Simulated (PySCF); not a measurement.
## Electronic structure of C$_{8}$H$_{13}$FO in real space

```xyz
23

C    -2.8605    0.4363    0.2343
C    -1.7900   -0.2451   -0.6096
C    -0.4117   -0.2620    0.0644
C     0.1981    1.1356    0.1704
C     1.5703    1.1044    0.8475
C     2.5040    0.1874    0.0968
O     3.5853    0.5224   -0.3094
C     1.9436   -1.2035   -0.0991
C     0.5484   -1.1578   -0.7212
F     0.0525   -2.4505   -0.7505
H    -2.9017   -0.0053    1.2274
H    -2.6660    1.5009    0.3366
H    -3.8349    0.3152   -0.2324
H    -1.7126    0.2563   -1.5772
H    -2.0920   -1.2780   -0.7931
H    -0.5233   -0.6880    1.0679
H     0.2990    1.5623   -0.8304
H    -0.4636    1.7826    0.7460
H     1.4653    0.7274    1.8676
H     2.0014    2.1054    0.8901
H     1.8655   -1.6872    0.8782
H     2.6160   -1.7934   -0.7239
H     0.6023   -0.8384   -1.7703
```

Geometry: GFN2-xTB.

Method: PySCF 2.14.0, PBE0/pcSseg-1, SCF density, gas phase, non-relativistic.

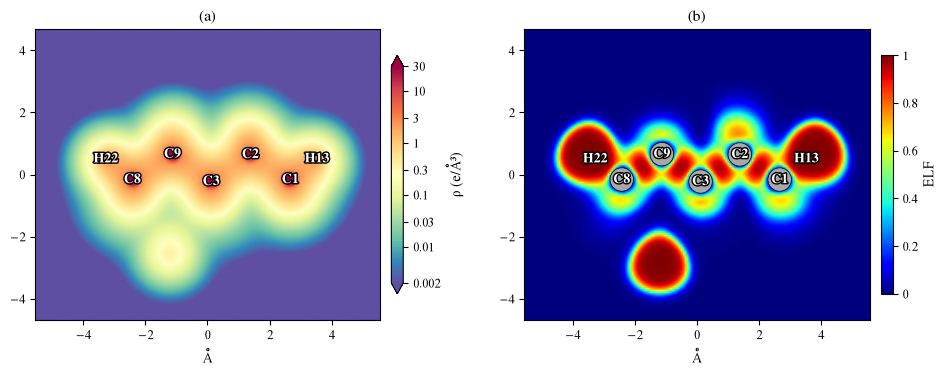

Figure 1. (a) total electron density; (b) ELF on the plane of atoms C9, C8 and H22. Grey discs cover the atomic cores in the ELF map.

**What does the map show?**

The plane passes through C and H nuclei. C–C (1.52 Å): ρ at the midpoint is about 1.6 e/Å³; the ELF peaks at about 0.95 between the atoms: localised, covalent bonding. C–H (1.09 Å): ρ at the midpoint is about 2 e/Å³; the ELF climbs to about 1 towards the hydrogen, as it does in any bond to H: an ordinary covalent bond to hydrogen.

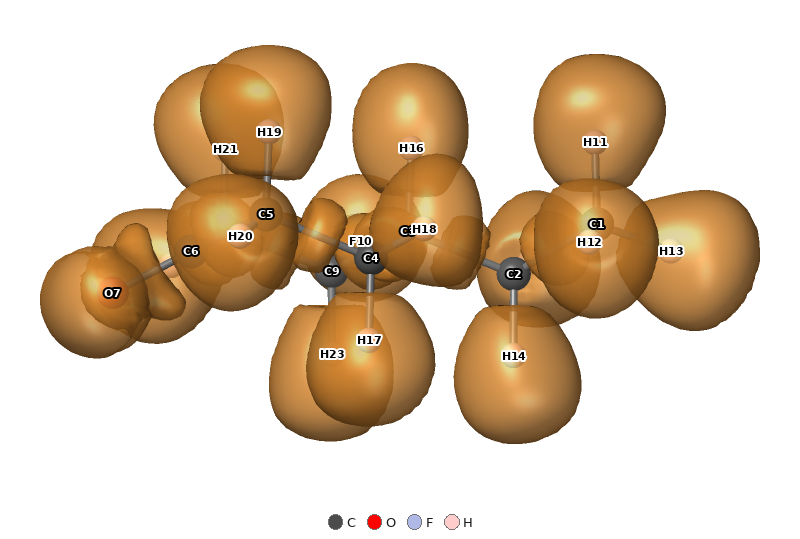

Figure 2. Isosurface of the ELF at 0.75 (orange), seen from one side. Only the valence region is drawn (cores and ρ < 0.01 e/Å³ removed).

**What do the ELF domains correspond to?**

The surface consists of eight regions between bonded C–C atoms (shared pairs), 13 regions around hydrogen nuclei, one region on F in which the atom's valence shell and bonds are merged and one region on O in which the atom's valence shell and bonds are merged. Profiles from the grid: C–O (1.20 Å): the ELF peaks at about 0.85 between the atoms; a short, multiple covalent bond. C–F (1.38 Å): the ELF peaks at about 0.85 between the atoms, as expected for a polar covalent bond.

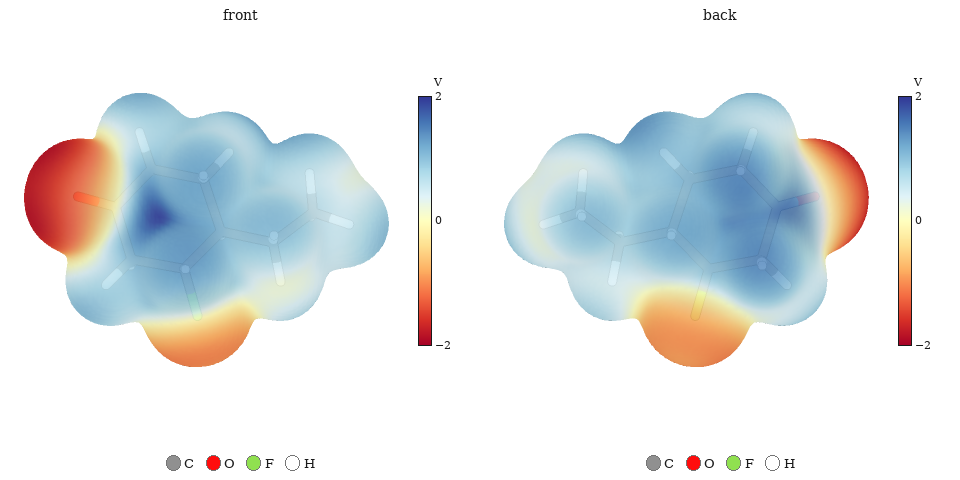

Figure 3. The electrostatic potential painted on the density surface at 0.004 e/bohr³, seen from the front and from behind; red is negative and blue positive.

**Where is the surface potential most negative and most positive?**

The most negative region (about −1.8 V, or −42 kcal/mol for a unit charge) lies over O7, the most positive (about +1.7 V, or +39 kcal/mol for a unit charge) over C4, C6 and C9. O7 is a likely acceptor of a hydrogen bond.

**What dipole moment does the calculation give?**

Its dipole moment is 2.85 D.

The PBE0/pcSseg-1 NMR shielding run behind this (23 atoms in its input) took 5.8 min of wall time on one thread of Intel Xeon at 2.5 GHz, with a peak memory of 1 GiB. The host was shared, so the time is rough.
